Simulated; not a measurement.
# Si₁₆C: molecular dynamics (part 1 of 3)

The run: molecular dynamics of Si₁₆C (defect cell, 17 atoms in the cell). Method and program: DFT PBE, scalar-relativistic, plane waves, PAW, PAW set soft_1, spin-polarised.

It belongs to a series of runs on one base structure; here: dynamics from the last frame of the run before. Figures and captions count atoms from 1; the log counts them from 0 in places.

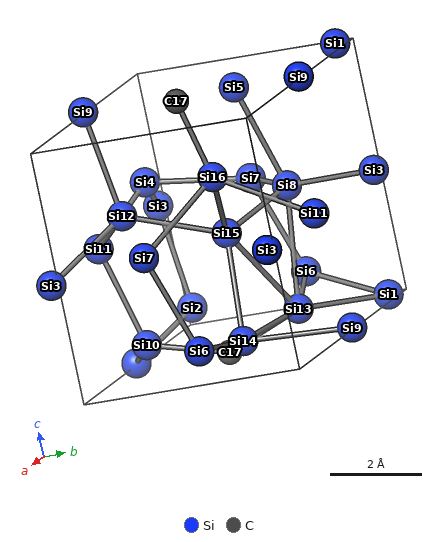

The structure as given in the input (ball-and-stick view of the cell of the calculation, seen slightly off an axis; atoms are numbered from 1 in the order of the input).

## The input
```yaml
crystal:
  lattice:
    - [0.0, 5.43, 5.43]
    - [5.43, 0.0, 5.43]
    - [5.43, 5.43, 0.0]
  atoms:
    - { symbol: Si, position: [0.043023, -0.06120804, 0.00117148] }
    - { symbol: Si, position: [0.1465215, 0.10493202, 0.10072015] }
    - { symbol: Si, position: [0.01663475, -0.02320545, 0.48329902] }
    - { symbol: Si, position: [0.19785826, 0.04005972, 0.62524506] }
    - { symbol: Si, position: [0.0797719, 0.46369361, -0.09451566] }
    - { symbol: Si, position: [0.0380844, 0.58881803, 0.14145939] }
    - { symbol: Si, position: [-0.01424135, 0.40075252, 0.5234542] }
    - { symbol: Si, position: [0.1200878, 0.63049238, 0.50435352] }
    - { symbol: Si, position: [0.51656104, 0.00678534, 0.01061125] }
    - { symbol: Si, position: [0.67022287, 0.15586031, 0.11069823] }
    - { symbol: Si, position: [0.57095043, -0.02386609, 0.48706097] }
    - { symbol: Si, position: [0.64714524, 0.15489229, 0.61731672] }
    - { symbol: Si, position: [0.35302359, 0.69431054, 0.07816134] }
    - { symbol: Si, position: [0.73036978, 0.62519395, 0.0793464] }
    - { symbol: Si, position: [0.47337297, 0.51077496, 0.44330221] }
    - { symbol: Si, position: [0.58661033, 0.56348339, 0.69571109] }
    - { symbol: C, position: [0.53584836, 0.44576192, 0.99790946], spin: 1.0 }
magnetization:
  spin_polarized: true
basis:
  ecutwfc: 420.0
kpoints:
  mp_grid: { grid: [2, 2, 2] }
hamiltonian:
  xc: pbe
  pseudopotentials: { kind: paw, paw: { folder: soft_1 } }
scf:
  occupations: { method: fermi_dirac, width: 0.05 }
  lower_state_search: "off"
md:
  timestep: 1
  n_steps: 100
  ensemble: nvt_nose_hoover
  temperature: 2100.0
  initial_velocities: maxwell_boltzmann
  seed: 998750
  nose_hoover: { tau: 50.0, chain_length: 5 }
```

Machine: 1 thread of Arm Neoverse V2, 24 GiB of memory available, shared host.

Run as:
```bash
dft run input.yaml --threads 1 --pin off --max-ram 3072MiB --backend cpu --events-out ev --progress --plain --runs-dir out
```

## What the program printed
```
Warning: md: disabling space-group detection — thermal motion breaks the input geometry's symmetry, so no spatial operation reduces the k-mesh or symmetrises the density; time reversal is kept, so that k and −k are solved as one point where they differ and the mesh holds both, and exact exchange and, on two spinor components, a DFT+U term hold to it where the run has them: on two components no moment then forms, and a state that bears one, which a typed moment (crystal.atoms[].spin; refused beside efield: under a hybrid functional) reaches, can lie lower, under hf by electronvolts; crystal.symmetry.detect: false (a key that needs symmetry detection or time reversal refuses this as the deck is read) with time_reversal: false beside it drops time reversal too
Engine: dft, aarch64-unknown-linux-gnu
Pseudopotentials: kind: paw
Pseudopotential: Si, paw, valence charge 4, recommended cutoff 420 eV (normal), [file]
Pseudopotential: C, paw, valence charge 4, recommended cutoff 420 eV (normal), [file]
Functional definition: PBE
  parameter kappa = 0.804
  parameter beta = 0.06672455060314922
  exchange = pbe_x(kappa = kappa, mu = beta*pi^2/3)
  correlation = pbe_c(beta = beta)
Crystal: 17 atoms, lattice volume = 320.206 Å³
Basis set: ecut = 420 eV, 6231 PW (Γ), exchange–correlation on 108×108×108 points (8 copies of the dense FFT grid, shifted against one another)
Bands: 52, of which v1, the nominal top of the filled ones, is band 34 counted from 1 (33 counted from 0)
Symmetry: 1 space group operations
k-points: 8
Non-local potential: Si, projectors of the file, l = 0: 2, l = 1: 2, l = 2: 1
Non-local potential: C, projectors of the file, l = 0: 2, l = 1: 2, l = 2: 1
PAW form: soft (Blöchl's): semilocal exchange-correlation on the pseudo side does not see the compensation charge
PAW one-centre angular grid: Si, 110 points (default); XC on 64 Gauss nodes
PAW one-centre angular grid: C, 110 points (default); XC on 64 Gauss nodes
Initial density: superposition of atomic densities (chi_scale 0.1, normalization cell, long waves kept (reshape's long-wave potential 0.12 eV rms))
Starting moments: Σ|m| = 1 μB on 1 of 17 sites
Initial wavefunctions: pseudopotential atomic-orbital guess
Functional: x = pbe(κ = 0.804, μ = 0.2195149727645171), c = pbe(β = 0.06672455060314922)
SCF iter   1: F=—  HF=-10417.647238 eV  |F-HF|=—  |Δ(HF+E_count)|=         —  Δρ=2.69e-2 (↑2.17e-2 ↓2.69e-2)  dr2=8.14e0  dr2_m=1.49e-1  M=0.285 μB ∫|m|=0.448 μB  β_m=0.30  ethr=3.10e-3  ⟨swp⟩=8.6  Hψ=4813  notcnv=0  defer=35
preconditioner: auto → Kerker (q_TF=auto, 2.107 Å⁻¹)  [metal: Δε(μ)=0.006 eV  Ē_g=7.959 eV  σ=0.050 eV  W_gap=0.03  n_scr=58 (ndim 8)  ℏωp=17.1 eV  f_vac=0.000  D(μ)=7.03/eV (n_scr^D=50)]
spin=Collinear: Kerker preconditioning applied to the charge; magnetization (m = ρ↑ − ρ↓) channel mixes plain (no charge-response kernel on spin).
SCF iter   2: F=—  HF=-10416.709650 eV  |F-HF|=—  |Δ(HF+E_count)|=   9.38e-1  Δρ=1.84e-2 (↑1.65e-2 ↓1.84e-2)  dr2=4.07e0  dr2_m=7.78e-2  M=0.323 μB ∫|m|=0.447 μB  β_m=0.30  ethr=3.10e-3  ⟨swp⟩=2.2  Hψ=1324  notcnv=0  defer=88
SCF iter   3: F=—  HF=-10415.874412 eV  |F-HF|=—  |Δ(HF+E_count)|=   8.35e-1  Δρ=8.59e-3 (↑8.59e-3 ↓6.50e-3)  dr2=7.52e-1  dr2_m=4.89e-2  M=0.340 μB ∫|m|=0.426 μB  β_m=0.30  ethr=3.10e-3  ⟨swp⟩=2.9  Hψ=1398  notcnv=0  defer=88
SCF iter   4: F=—  HF=-10415.766074 eV  |F-HF|=—  |Δ(HF+E_count)|=   1.08e-1  Δρ=3.75e-3 (↑3.75e-3 ↓3.71e-3)  dr2=5.63e-2  dr2_m=3.25e-2  M=0.281 μB ∫|m|=0.367 μB  β_m=0.30  ethr=1.11e-3  ⟨swp⟩=3.2  Hψ=1274  notcnv=0  defer=129
SCF iter   5: F=—  HF=-10415.783658 eV  |F-HF|=—  |Δ(HF+E_count)|=   1.76e-2  Δρ=3.10e-3 (↑2.89e-3 ↓3.10e-3)  dr2=3.08e-2  dr2_m=2.13e-2  M=0.251 μB ∫|m|=0.329 μB  β_m=0.30  ethr=8.28e-5  ⟨swp⟩=1.8  Hψ=1003  notcnv=0  defer=122
SCF iter   6: F=—  HF=-10415.802080 eV  |F-HF|=—  |Δ(HF+E_count)|=   1.84e-2  Δρ=2.27e-3 (↑2.27e-3 ↓2.13e-3)  dr2=2.85e-3  dr2_m=1.38e-2  M=0.228 μB ∫|m|=0.298 μB  β_m=0.30  ethr=4.53e-5  ⟨swp⟩=2.3  Hψ=1192  notcnv=0  defer=122
SCF iter   7: F=—  HF=-10415.808066 eV  |F-HF|=—  |Δ(HF+E_count)|=   5.99e-3  Δρ=1.85e-3 (↑1.72e-3 ↓1.85e-3)  dr2=1.10e-3  dr2_m=9.19e-3  M=0.205 μB ∫|m|=0.268 μB  β_m=0.30  ethr=4.20e-6  ⟨swp⟩=2.4  Hψ=1269  notcnv=0  defer=122
SCF iter   8: F=—  HF=-10415.812369 eV  |F-HF|=—  |Δ(HF+E_count)|=   4.30e-3  Δρ=1.47e-3 (↑1.47e-3 ↓1.43e-3)  dr2=9.20e-5  dr2_m=6.18e-3  M=0.186 μB ∫|m|=0.243 μB  β_m=0.30  ethr=1.62e-6  ⟨swp⟩=2.0  Hψ=1257  notcnv=0  defer=122
Mixer restart at iter 8: flushing history
spin-set hold released at iteration 8 (site moments contracting): the magnetisation degrees of freedom join the quasi-Newton model from the next iteration; the mixer history was flushed
SCF iter   9: F=—  HF=-10415.814993 eV  |F-HF|=—  |Δ(HF+E_count)|=   2.62e-3  Δρ=1.20e-3 (↑1.20e-3 ↓1.20e-3)  dr2=6.72e-5  dr2_m=4.23e-3  M=0.169 μB ∫|m|=0.219 μB  β_m=0.47  ethr=1.35e-7  ⟨swp⟩=2.7  Hψ=1402  notcnv=0  defer=122
SCF iter  10: F=—  HF=-10415.820523 eV  |F-HF|=—  |Δ(HF+E_count)|=   5.53e-3  Δρ=4.74e-4 (↑4.74e-4 ↓3.84e-4)  dr2=5.15e-5  dr2_m=5.38e-4  M=0.099 μB ∫|m|=0.126 μB  β_m=0.73  ethr=9.88e-8  ⟨swp⟩=3.5  Hψ=1862  notcnv=0  defer=125
SCF iter  11: F=—  HF=-10415.821585 eV  |F-HF|=—  |Δ(HF+E_count)|=   1.06e-3  Δρ=1.50e-4 (↑1.26e-4 ↓1.50e-4)  dr2=1.36e-5  dr2_m=5.44e-5  M=0.051 μB ∫|m|=0.064 μB  β_m=0.86  ethr=7.57e-8  ⟨swp⟩=3.0  Hψ=1848  notcnv=0  defer=125
SCF iter  12: F=—  HF=-10415.821796 eV  |F-HF|=—  |Δ(HF+E_count)|=   2.11e-4  Δρ=4.85e-5 (↑4.85e-5 ↓4.30e-5)  dr2=1.60e-6  dr2_m=5.95e-6  M=0.022 μB ∫|m|=0.026 μB  β_m=0.93  ethr=2.01e-8  ⟨swp⟩=3.0  Hψ=1828  notcnv=0  defer=125
SCF iter  13: F=—  HF=-10415.821828 eV  |F-HF|=—  |Δ(HF+E_count)|=   3.19e-5  Δρ=1.52e-5 (↑1.52e-5 ↓1.49e-5)  dr2=1.14e-7  dr2_m=6.49e-7  M=0.007 μB ∫|m|=0.009 μB  β_m=0.97  ethr=2.36e-9  ⟨swp⟩=3.0  Hψ=1817  notcnv=0  defer=125
iter 14 did not close the SCF: its close was put off for a magnetic moment that had not settled (scf_convergence_deferred on its scf_iter line)
SCF iter  14: F=-10415.821832 eV  HF=-10415.821832 eV  |F-HF|=8.76e-8  |Δ(HF+E_count)|=   4.01e-6  Δρ=3.70e-6 (↑3.62e-6 ↓3.70e-6)  dr2=1.96e-8  dr2_m=3.73e-8  M=0.001 μB ∫|m|=0.002 μB  β_m=0.98  ethr=1.47e-10  ⟨swp⟩=5.4  Hψ=3065  notcnv=0
iter 15 did not close the SCF: its close was put off for a magnetic moment that had not settled (scf_convergence_deferred on its scf_iter line)
SCF iter  15: F=-10415.821832 eV  HF=-10415.821832 eV  |F-HF|=5.67e-9  |Δ(HF+E_count)|=   2.08e-7  Δρ=1.00e-6 (↑1.00e-6 ↓9.40e-7)  dr2=2.01e-9  dr2_m=2.57e-9  M=0.000 μB ∫|m|=0.000 μB  β_m=0.99  ethr=2.88e-11  ⟨swp⟩=2.0  Hψ=2999  notcnv=0
iter 16 did not close the SCF: its close was put off for a magnetic moment that had not settled (scf_convergence_deferred on its scf_iter line)
SCF iter  16: F=-10415.821832 eV  HF=-10415.821832 eV  |F-HF|=2.33e-10  |Δ(HF+E_count)|=   1.28e-8  Δρ=1.81e-7 (↑1.81e-7 ↓1.79e-7)  dr2=6.70e-11  dr2_m=8.98e-11  M=0.000 μB ∫|m|=0.000 μB  β_m=1.00  ethr=2.95e-12  ⟨swp⟩=1.1  Hψ=2528  notcnv=0
SCF iter  17: F=-10415.821832 eV  HF=-10415.821832 eV  |F-HF|=1.64e-11  |Δ(HF+E_count)|=  4.35e-10  Δρ=4.68e-8 (↑4.68e-8 ↓4.60e-8)  dr2=6.32e-12  dr2_m=5.80e-12  M=0.000 μB ∫|m|=0.000 μB  ethr=1.00e-12  ⟨swp⟩=1.0  Hψ=2155  notcnv=0
WARN: the starting moments were not kept: the SCF closed with an absolute magnetisation of 1.4e-5 μB, where they sum to 1 μB in size (1 site). That is at most 0.1 of that sum. Measured as dr2_m measures the in/out step, that magnetisation stands 4.3e-12 eV from none, at or under the dr2_threshold of 1.0e-7 eV: it is no larger than a step whose dr2_m would equal this threshold. The system may hold no moment; this SCF shows only that its start led to no more than that. To try another start: raise the starting moments (crystal.atoms[].spin, magnetization.per_species, magnetization.initial_magnetization, or on a non-collinear deck that types none of these the spinor_matrix: blocks that start its atoms; where the total moment is fixed, keep their sum and leave initial_magnetization as it is; typed ones take the place of any that the run laid by itself, positive ones on a crystal's lanthanoids without a Hubbard term where scf.initial_density.shell_occupations: [] is typed) or, if the notice of its spin-set hold's release reads "site moments contracting" or "site moments show no strong build", lengthen the hold (scf.mixing.spin_hold: { on: { confirm: 4 } }). Each may lead to a state that holds a moment. A second SCF, from the converged charge density, with the starting moments and any scf.initial_density.shell_occupations laid on it anew, would have followed, and was not run: the deck does not ask for one (magnetization.retry_lost_moments is false, the default). To let it run, set magnetization.retry_lost_moments: true and run the deck again, where that key's refused combinations let it; where memory then withholds it, that run's warning says so.
SCF 1 converged in 17 iterations: F = -10415.821832 eV  dr2 = 6.32e-12
  greatest PAW one-centre occupation: 0.668 electrons in one spin orbital (limit 2), on the C atom at site 16 (counted from 0), in its partial waves of l = 0
md step     0: t =     0.00 fs  T =  2100.0 K  F+E_penalty+E_count = -10415.82183233 eV  E_kin = 4.343136 eV  conserved = -10411.47869636 eV  (17 SCF iters)
Initial density: handed on by an earlier stage of this run
Starting moments: Σ|m| = 1 μB on 1 of 17 sites; this step starts from the density that it was given
Initial wavefunctions: those handed on with the density
iter 1 solved again at ethr=9.91e-6 eV; its pass at ethr=3.10e-3 eV (dr2=6.74e-3 eV) is discarded
SCF iter   1: F=—  HF=-10415.857087 eV  |F-HF|=—  |Δ(HF+E_count)|=         —  Δρ=6.97e-4 (↑6.69e-4 ↓6.97e-4)  dr2=8.71e-3  dr2_m=6.47e-6  M=-0.000 μB ∫|m|=0.001 μB  β_m=0.30  ethr=9.91e-6  ⟨swp⟩=4.4  Hψ=4218  notcnv=0
preconditioner: auto → Kerker (q_TF=auto, 2.107 Å⁻¹)  [metal: Δε(μ)=0.033 eV  Ē_g=7.818 eV  σ=0.050 eV  W_gap=0.16  n_scr=58 (ndim 8)  ℏωp=17.1 eV  f_vac=0.000  D(μ)=7.53/eV (n_scr^D=58)]
spin=Collinear: Kerker preconditioning applied to the charge; magnetization (m = ρ↑ − ρ↓) channel mixes plain (no charge-response kernel on spin).
[...]
the starting moments were not kept: the SCF closed with an absolute magnetisation of 1.7e-6 μB, where they sum to 1 μB in size (1 site). That is at most 0.1 of that sum. Measured as dr2_m measures the in/out step, that magnetisation stands 8.5e-14 eV from none, at or under the dr2_threshold of 1.0e-7 eV: it is no larger than a step whose dr2_m would equal this threshold.
md step     1: t =     1.00 fs  T =  2116.0 K  F+E_penalty+E_count = -10415.85487599 eV  E_kin = 4.376170 eV  conserved = -10411.47870222 eV  (7 SCF iters)
[... from here on the SCF iterations and repeated set-up lines of each step are left out, up to the last step ...]
md step     2: t =     2.00 fs  T =  2120.8 K  F+E_penalty+E_count = -10415.86486437 eV  E_kin = 4.386143 eV  conserved = -10411.47869027 eV  (7 SCF iters)
md step     3: t =     3.00 fs  T =  2114.7 K  F+E_penalty+E_count = -10415.85219148 eV  E_kin = 4.373447 eV  conserved = -10411.47865307 eV  (7 SCF iters)
md step     4: t =     4.00 fs  T =  2097.9 K  F+E_penalty+E_count = -10415.81764316 eV  E_kin = 4.338879 eV  conserved = -10411.47859147 eV  (7 SCF iters)
md step     5: t =     5.00 fs  T =  2071.2 K  F+E_penalty+E_count = -10415.76237300 eV  E_kin = 4.283611 eV  conserved = -10411.47851309 eV  (7 SCF iters)
md step     6: t =     6.00 fs  T =  2035.2 K  F+E_penalty+E_count = -10415.68780855 eV  E_kin = 4.209108 eV  conserved = -10411.47842496 eV  (7 SCF iters)
md step     7: t =     7.00 fs  T =  1990.7 K  F+E_penalty+E_count = -10415.59556021 eV  E_kin = 4.117033 eV  conserved = -10411.47833018 eV  (7 SCF iters)
md step     8: t =     8.00 fs  T =  1938.5 K  F+E_penalty+E_count = -10415.48737601 eV  E_kin = 4.009198 eV  conserved = -10411.47822840 eV  (7 SCF iters)
md step     9: t =     9.00 fs  T =  1879.7 K  F+E_penalty+E_count = -10415.36514550 eV  E_kin = 3.887563 eV  conserved = -10411.47811723 eV  (7 SCF iters)
```

The PBE dynamics run behind this (17 atoms in its input) took 20 min on one thread of Arm Neoverse V2. The machine was shared, so the time is rough. The program was a development build.
